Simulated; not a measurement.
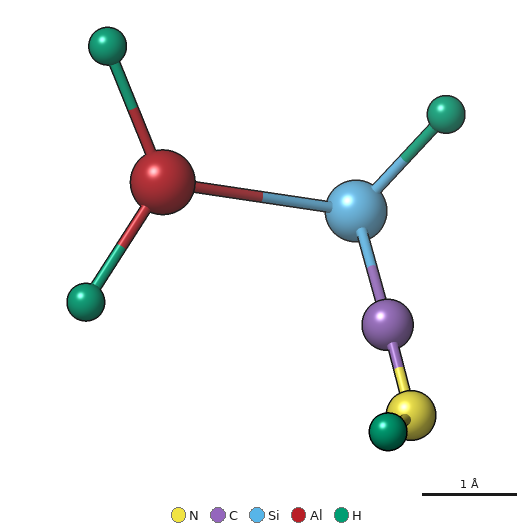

Rendered structure (ball-and-stick style). Every bond is drawn as one stick, whatever its order.

The computed structure is the end point of a PBE0-D4/def2-TZVP optimisation. No frequency run is at hand to confirm it as a minimum.

Description:

It has 8 atoms: 1 carbon, 4 hydrogen, 1 aluminium, 1 nitrogen and 1 silicon (CH₄AlNSi). The point group is C1. Coordination, clear cases only: 1 N bent; 1 Si trigonal pyramidal; 1 Al trigonal planar.

More results for the same structure follow; atom numbers are the same in all pictures, views and colours differ.

### Geometry

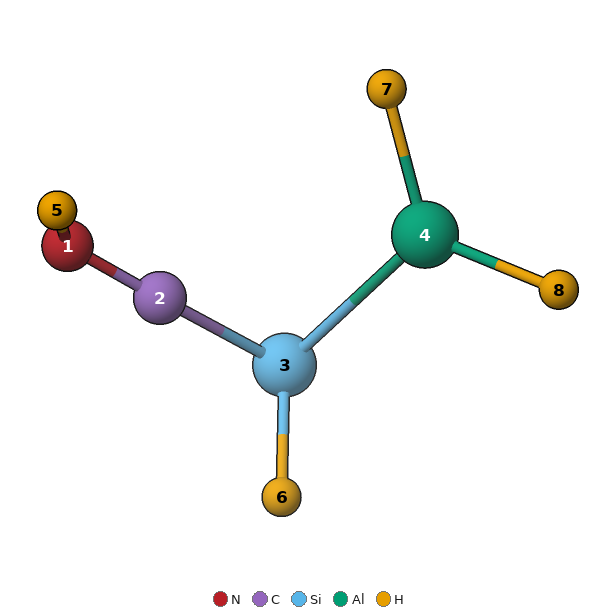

Atoms carry their numbers in the input. No frequency run is at hand to confirm it as a minimum.

What are the angles C2–N1–H5, N1–C2–Si3, C2–Si3–Al4, C2–Si3–H6, Al4–Si3–H6, Si3–Al4–H7, Si3–Al4–H8, H7–Al4–H8?

| angle | degrees |
| --- | --- |
| C2–N1–H5 | 127.8 |
| N1–C2–Si3 | 168.0 |
| C2–Si3–Al4 | 83.7 |
| C2–Si3–H6 | 95.8 |
| Al4–Si3–H6 | 106.8 |
| Si3–Al4–H7 | 118.9 |
| Si3–Al4–H8 | 120.8 |
| H7–Al4–H8 | 120.1 |

### Electronic properties

No frequency run is at hand to confirm it as a minimum. Properties computed with RKS r2SCAN-D4/def2-TZVPP.

Estimate the dispersion correction.

Answer. −4.1 kJ/mol.

### Charges

The questions are on Mulliken charges. No frequency run is at hand to confirm it as a minimum. Level of theory: RKS PBE0-D4/def2-TZVP.

List the Mulliken charges.

| atom | value (e) |
| --- | --- |
| N1 | −0.23 |
| C2 | 0.03 |
| Si3 | −0.18 |
| Al4 | 0.28 |
| H5 | 0.28 |
| H6 | 0.01 |
| H7 | −0.10 |
| H8 | −0.09 |

### Dipole moment

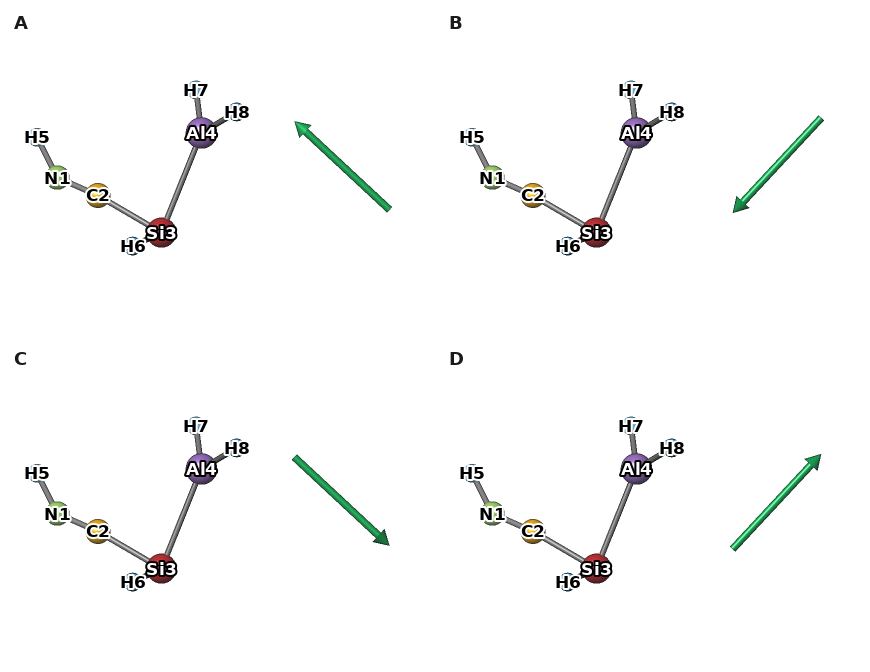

The same molecule four times, each with an arrow. No frequency run is at hand to confirm it as a minimum. Method: RKS PBE0-D4/def2-TZVP.

Which arrow points along the dipole moment, from the negative to the positive end?

Answer. A. The dipole moment is 1.80 D; it points from the side of Si3 to the side of H5 (the outermost atoms at the two ends).

Mulliken values depend strongly on the basis set and can even reverse the polarity of a bond.

Wall-clock times with 8 atoms in the input: r2SCAN-D4/def2-TZVPP, 1.6 s; PBE0-D4/def2-TZVP, 21 s. They ran on 2 threads of AMD EPYC 9R45. Launch command: `dft run in.yaml --threads 2 --pin off --events-out ev --progress --plain --max-ram 4352MiB`. The times give a sense of scale, and aren't a controlled comparison. The hosts were shared with other jobs. The program was a development build.
